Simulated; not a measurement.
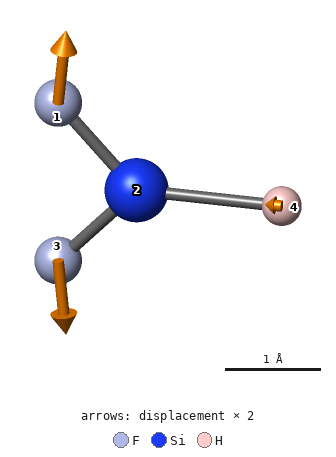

This is a relaxation of SiHF2 (charge +1). The starting structure is drawn; orange arrows show the displacements, 2 times their true length. The two geometries are superimposed by the best rigid fit.

Style: ball-and-stick. Shown at a tilt.

Computed with RKS PBE-D4/def2-SVP. Settings: force threshold 0.03 eV/Å; at most 250 steps.

### Atoms of which element are displaced furthest, and by how much?

Fluorine: up to 0.43 Å, against 0.09 Å for hydrogen.

### What happened in the run?

The energy falls by 9.923 eV in 6 geometry steps. The largest force component goes from 40 to 0.00044 eV/Å. The largest moves after the best rigid fit, 0.43 Å, are those of F1 and F3. By element the largest moves are F 0.43 Å, H 0.09 Å, Si 0.01 Å. Some distances before and after: F1–Si2 1.252 → 1.572 Å, Si2–H4 1.578 → 1.479 Å. Bond angles that change, for instance: F1–Si2–F3 94.1° → 117.3°, F1–Si2–H4 132.9° → 121.3°.

The run behind this (4 atoms in its input) took 3.9 s on 2 threads of Arm Neoverse V1. Command: `dft run in.yaml --threads 2 --pin off --events-out ev --progress --plain --max-ram 4352MiB`. The host was shared, so the time is rough. The program was a development build.
